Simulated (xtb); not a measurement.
**Run report: HfNH$_{3}$Cl$_{2}$O, frequency calculation (part 1 of 2)**

HfNH$_{3}$Cl$_{2}$O, computed with GFN2-xTB (xtb 6.7.1).

The geometry was optimised with GFN2-xTB.

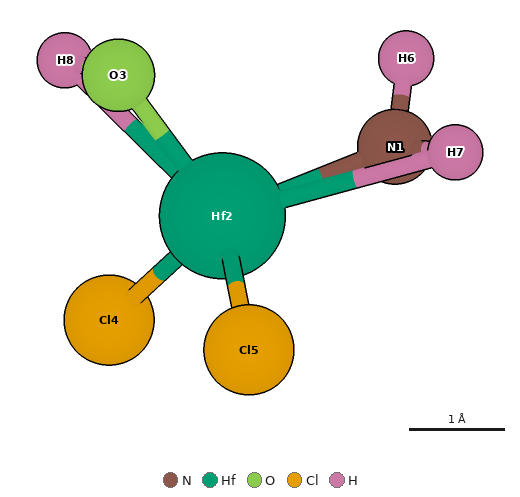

Fig. 1: The input geometry (ball-and-stick view, seen at a tilt; atoms are numbered from 1 in the order of the input). Sticks mark near contacts.

### The input (geom.xyz)
```
8
Cl2H3HfNO
N      1.05855500     0.47933900     1.02261700
Hf    -0.09663700     0.08660800    -0.55620400
O     -1.25662300    -1.24782600     0.01212800
Cl    -1.68407700     1.52887600    -1.34178000
Cl     1.39005600    -0.27020800    -2.23257400
H      0.73386800     0.25317200     1.96451500
H      2.01932000     0.13463500     0.96056800
H     -2.16445300    -0.96458700     0.17074000
```

### File detailed.inp
```
$hess
   step=0.002
$end
```

Run as:
```bash
xtb geom.xyz --gfn2 --input detailed.inp --hess > out.txt 2> xtb.err
```

### The program's output
```
* xtb version 6.7.1
   ID    Z sym.   atoms
    1    7 N      1
    2   72 Hf     2
    3    8 O      3
    4   17 Cl     4, 5
    5    1 H      6-8

           -------------------------------------------------
          |                Calculation Setup                |
           -------------------------------------------------

          program call               : xtb geom.xyz --gfn2 --input detailed.inp --hess
          coordinate file            : geom.xyz
          omp threads                :                     1

           -------------------------------------------------
          |                 G F N 2 - x T B                 |
           -------------------------------------------------

      * Hamiltonian:
        H0-scaling (s, p, d)           1.850000    2.230000    2.230000
        zeta-weighting                 0.500000
      * Dispersion:
        s8                             2.700000
        a1                             0.520000
        a2                             5.000000
        s9                             5.000000
      * Repulsion:
        kExp                           1.500000    1.000000
        rExp                           1.000000
      * Coulomb:
        alpha                          2.000000
        third order                    shell-resolved
        anisotropic                    true
        a3                             3.000000
        a5                             4.000000
        cn-shift                       1.200000
        cn-exp                         4.000000
        max-rad                        5.000000

          ...................................................
          :                      SETUP                      :
          :.................................................:
          :  # basis functions                  41          :
          :  # atomic orbitals                  38          :
          :  # shells                           16          :
          :  # electrons                        32          :
          :  max. iterations                   250          :
          :  Hamiltonian                  GFN2-xTB          :
          :  restarted?                      false          :
          :  GBSA solvation                  false          :
          :  PC potential                    false          :
          :  electronic temp.          300.0000000     K    :
          :  accuracy                    1.0000000          :
          :  -> integral cutoff          0.2500000E+02      :
          :  -> integral neglect         0.1000000E-07      :
          :  -> SCF convergence          0.1000000E-05 Eh   :
          :  -> wf. convergence          0.1000000E-03 e    :
          :  Broyden damping             0.4000000          :
          :  net charge                          0          :
          :  unpaired electrons                  0          :
          ...................................................

 iter      E             dE          RMSdq      gap      omega  full diag
   1     -7.0941247 -0.709412E+01  0.334E+01    0.33       0.0  T
   2    -15.6903529 -0.859623E+01  0.234E+01    9.73       1.0  T
   3    -17.5036290 -0.181328E+01  0.156E+01    7.69       1.0  T
   4    -18.5716672 -0.106804E+01  0.119E+01    4.45       1.0  T
   5    -18.4370531  0.134614E+00  0.113E+01    5.26       1.0  T
   6    -18.9364335 -0.499380E+00  0.741E+00    0.75       1.0  T
   7    -18.7131359  0.223298E+00  0.104E+01    0.50       1.0  T
   8    -19.2103231 -0.497187E+00  0.578E+00    1.06       1.0  T
   9    -18.9071738  0.303149E+00  0.876E+00    0.69       1.0  T
  10    -18.2538133  0.653361E+00  0.141E+01    0.31       1.0  T
  11    -18.5960366 -0.342223E+00  0.117E+01    0.43       1.0  T
  12    -19.2573639 -0.661327E+00  0.480E+00    1.27       1.0  T
  13    -19.2355122  0.218518E-01  0.494E+00    1.21       1.0  T
  14    -19.2183795  0.171327E-01  0.520E+00    1.20       1.0  T
  15    -19.2392930 -0.209135E-01  0.431E+00    1.42       1.0  T
  16    -19.2915781 -0.522851E-01  0.297E+00    1.80       1.0  T
  17    -19.2942773 -0.269916E-02  0.284E+00    1.82       1.0  T
  18    -19.2932585  0.101874E-02  0.289E+00    1.81       1.0  T
  19    -19.3181850 -0.249265E-01  0.143E+00    2.33       1.0  T
  20    -19.3201237 -0.193868E-02  0.110E+00    2.46       1.0  T
  21    -19.3199655  0.158176E-03  0.942E-01    2.52       1.0  T
  22    -19.3209717 -0.100617E-02  0.729E-01    2.58       1.0  T
  23    -19.3216173 -0.645606E-03  0.533E-01    2.65       1.0  T
  24    -19.3217599 -0.142657E-03  0.330E-01    2.68       1.0  T
  25    -19.3218064 -0.465062E-04  0.224E-01    2.70       1.0  T
  26    -19.3218557 -0.493110E-04  0.123E-01    2.71       1.0  T
  27    -19.3218621 -0.640194E-05  0.772E-02    2.72       1.0  T
  28    -19.3218638 -0.164943E-05  0.452E-02    2.73       1.0  T
  29    -19.3218650 -0.125503E-05  0.219E-02    2.73       1.6  T
  30    -19.3218652 -0.148761E-06  0.888E-03    2.73       4.0  T
  31    -19.3218651  0.510674E-07  0.733E-03    2.73       4.8  T
  32    -19.3218652 -0.725908E-07  0.542E-03    2.73       6.5  T
  33    -19.3218653 -0.395812E-07  0.362E-03    2.73       9.8  T
  34    -19.3218653 -0.280672E-07  0.225E-03    2.73      15.7  T
  35    -19.3218653 -0.987322E-08  0.161E-03    2.73      22.0  T
  36    -19.3218653 -0.525363E-08  0.959E-04    2.73      36.9  T
  37    -19.3218653 -0.190037E-08  0.687E-04    2.73      51.4  T

   *** convergence criteria satisfied after 37 iterations ***

         #    Occupation            Energy/Eh            Energy/eV
      -------------------------------------------------------------
         1        2.0000           -1.0860303             -29.5524
       ...           ...                  ...                  ...
        10        2.0000           -0.4558178             -12.4034
        11        2.0000           -0.4507757             -12.2662
        12        2.0000           -0.4461243             -12.1397
        13        2.0000           -0.4424028             -12.0384
        14        2.0000           -0.4384727             -11.9315
        15        2.0000           -0.4380245             -11.9193
        16        2.0000           -0.4057841             -11.0419 (HOMO)
        17                         -0.3053866              -8.3100 (LUMO)
        18                         -0.2981354              -8.1127
        19                         -0.2874998              -7.8233
        20                         -0.2767374              -7.5304
        21                         -0.2485716              -6.7640
       ...                                ...                  ...
        38                          0.8260489              22.4779
      -------------------------------------------------------------
                  HL-Gap            0.1003976 Eh            2.7320 eV
             Fermi-level           -0.3555854 Eh           -9.6760 eV

 SCC (total)                   0 d,  0 h,  0 min,  0.016 sec
 SCC setup                      ...        0 min,  0.000 sec (  0.994%)
 Dispersion                     ...        0 min,  0.000 sec (  0.229%)
 classical contributions        ...        0 min,  0.000 sec (  0.180%)
 integral evaluation            ...        0 min,  0.001 sec (  8.966%)
 iterations                     ...        0 min,  0.012 sec ( 74.398%)
 molecular gradient             ...        0 min,  0.002 sec ( 14.577%)
 printout                       ...        0 min,  0.000 sec (  0.592%)

         :::::::::::::::::::::::::::::::::::::::::::::::::::::
         ::                     SUMMARY                     ::
         :::::::::::::::::::::::::::::::::::::::::::::::::::::
         :: total energy             -19.243794297458 Eh    ::
         :: gradient norm              0.000030770846 Eh/a0 ::
         :: HOMO-LUMO gap              2.731956636186 eV    ::
         ::.................................................::
         :: SCC energy               -19.321853742286 Eh    ::
         :: -> isotropic ES            0.050597960752 Eh    ::
         :: -> anisotropic ES         -0.002850503313 Eh    ::
         :: -> anisotropic XC         -0.002014053025 Eh    ::
         :: -> dispersion             -0.005055749480 Eh    ::
         :: repulsion energy           0.078059444828 Eh    ::
         :: add. restraining           0.000000000000 Eh    ::
         :: total charge              -0.000000000000 e     ::
         :::::::::::::::::::::::::::::::::::::::::::::::::::::

           -------------------------------------------------
          |                Numerical Hessian                |
           -------------------------------------------------
step length          :   0.00200
SCC accuracy         :   0.30000
Hessian scale factor :   1.00000
frozen atoms in %    :   0.00000    0
RMS gradient         :   0.00003
estimated CPU  time      0.00 min

writing file <hessian>.

 projected vibrational frequencies (cm⁻¹)
eigval :       -0.00    -0.00    -0.00    -0.00     0.00     0.00
eigval :       50.82    64.80    81.24   103.45   128.59   193.84
eigval :      268.94   279.47   305.66   451.68   473.25   509.80
eigval :      521.20   559.66  1497.94  3298.81  3323.01  3551.52
           -------------------------------------------------
          |                Property Printout                |
           -------------------------------------------------

    * Orbital Energies and Occupations
```

Timing: the xtb run behind this (8 atoms in its input) took 0.4 s of wall time on one thread of Intel Xeon at 2.7 GHz. The host was shared with other jobs.
